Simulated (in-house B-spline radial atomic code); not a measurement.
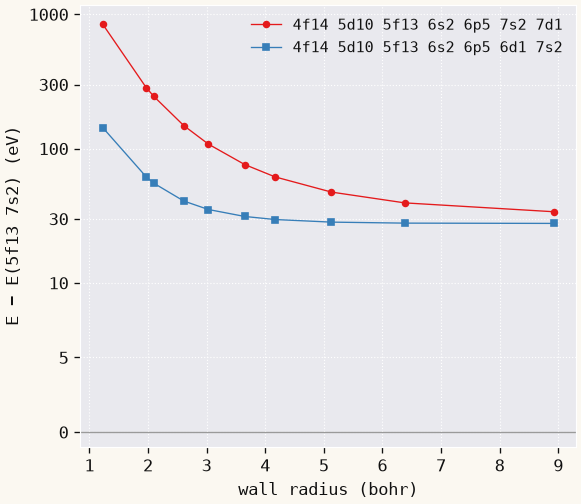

System: the neutral mendelevium atom, configuration [Rn] 5f13 7s2 (open shells shared over both j by 2j + 1). It is put inside a hard spherical wall of varying radius. Method: Dirac-Coulomb LDA (Slater, VWN5), spherical fractional occupations, Fermi nucleus, hard spherical wall, basis-set limit; computed with an in-house B-spline radial code. The plot shows the energy of other fillings against the starting one at the same radius, on a scale that is linear within ±10 eV and logarithmic beyond.

**Which of the fillings is lower at each radius?**

Against 5f13 7s2: 4f14 5d10 5f13 6s2 6p5 7s2 7d1 lies 33.9 eV above it at 8.92 bohr and never crosses it, ending at 840.7 eV at 1.23 bohr; 4f14 5d10 5f13 6s2 6p5 6d1 7s2 lies 27.7 eV above it at 8.92 bohr and never crosses it, ending at 143.1 eV at 1.23 bohr. At the tightest wall the lowest of the fillings run is 5f13 7s2; others weren't tried.

Cost: 30 timed runs behind this took 0.96 to 1.6 s of wall time each (median 1.1 s), on one thread (processor not recorded).
